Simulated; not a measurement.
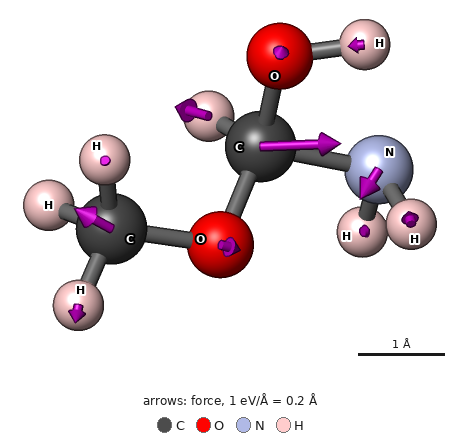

Starting geometry of C2H7NO2 (coarse preliminary run) with the computed forces as purple arrows. Style: ball-and-stick. Shown at a tilt.

The start comes from a force field.

These are results of RKS PBE-D4/def2-SVP, not measurements.

The input:
```yaml
crystal:
  periodic: [false, false, false]
  atoms:
    - {symbol: C, position_ang: [-1.625500, 0.457100, -0.105600]}
    - {symbol: O, position_ang: [-0.661900, -0.405600, 0.293500]}
    - {symbol: C, position_ang: [0.561900, -0.053000, -0.255000]}
    - {symbol: N, position_ang: [1.585100, -1.071300, 0.150900]}
    - {symbol: O, position_ang: [1.080600, 1.125900, 0.292900]}
    - {symbol: H, position_ang: [-1.759800, 0.532200, -1.209800]}
    - {symbol: H, position_ang: [-1.449500, 1.512100, 0.263600]}
    - {symbol: H, position_ang: [-2.586700, 0.176900, 0.292700]}
    - {symbol: H, position_ang: [0.560000, 0.047800, -1.290400]}
    - {symbol: H, position_ang: [1.227900, -1.919900, -0.324300]}
    - {symbol: H, position_ang: [1.247000, -1.293900, 1.140600]}
    - {symbol: H, position_ang: [1.897900, 0.836300, 0.785000]}
basis:
  gaussian: {orbitals: def2-SVP}
hamiltonian: {xc: pbe, dispersion: d4}
relax: {f_tol: 0.03, max_steps: 200}
```

Command:
```bash
dft run in.yaml --threads 4 --pin off --events-out ev --progress --plain --max-ram 10444MiB
```

**Is this structure relaxed? If not, where do the atoms go?**

It isn't relaxed: the largest force vector, on C3, is 5.02 eV/Å. The final displacements have little in common with the starting forces (cosine between the two patterns 0.27). Over 12 accepted moves (14 points after the start) the energy falls by 51.0 kJ/mol. Largest force component: 3.9 eV/Å at the start, 0.0067 eV/Å at the end. The line search rejected the trial steps at points 3, 9 of the run, counted from 0. H12 moves most after the best rigid fit: 0.48 Å. By element the largest moves are H 0.48 Å, O 0.24 Å, N 0.14 Å, C 0.14 Å. Some distances before and after: C3–H9 1.040 → 1.127 Å, C3–N4 1.500 → 1.432 Å, C1–O2 1.354 → 1.416 Å, N4–H11 1.069 → 1.030 Å. Bond angles that change, for instance: C3–N4–H10 101.3° → 110.3°, H10–N4–H11 98.3° → 107.1°, C3–N4–H11 100.1° → 108.1°. Among other motions, groups turn about C3–O5 by about 45°. Cost: 12 s on 4 threads of Intel Xeon Platinum 8488C, with other jobs on the host.
